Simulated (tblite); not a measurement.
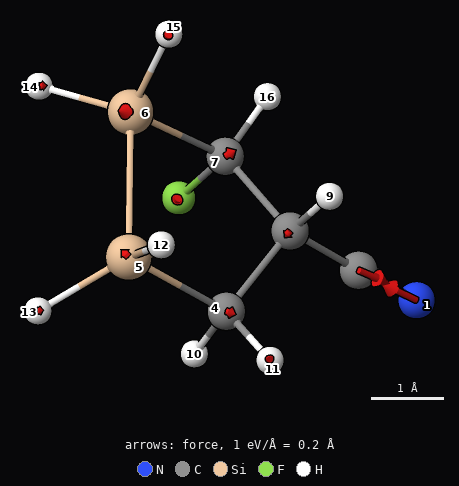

Starting geometry of C$_{4}$H$_{8}$FNSi$_{2}$ with the computed forces as red arrows. A ball-and-stick model, seen from a free direction.

Theory: GFN2-xTB geometry optimisation, gas phase (tblite 0.8.0). 

### What follows when this structure is relaxed?

It isn't relaxed: the largest force vector, on the N atom, is 3.61 eV/Å. The final displacements follow the starting forces only in part (cosine between the two patterns 0.30). The energy falls by 0.271 eV in 31 geometry steps. The atom that moves furthest after the best rigid fit is an H atom (0.17 Å). Largest moves by element: H 0.17 Å, N 0.10 Å, Si 0.07 Å, C 0.06 Å, F 0.02 Å. Near-neighbour distances that change, for instance: C–Si 1.900 → 1.940 Å, C–F 1.358 → 1.389 Å, C–N 1.174 → 1.143 Å, H–Si 1.489 → 1.461 Å. Bond angles that change, for instance: Si–Si–H 110.6° → 117.9°, Si–Si–H 114.8° → 122.1°, C–Si–H 113.7° → 106.5°. The run took 0.5 s on 1 thread of Intel(R) Xeon(R) Platinum 8488C, on a shared host.
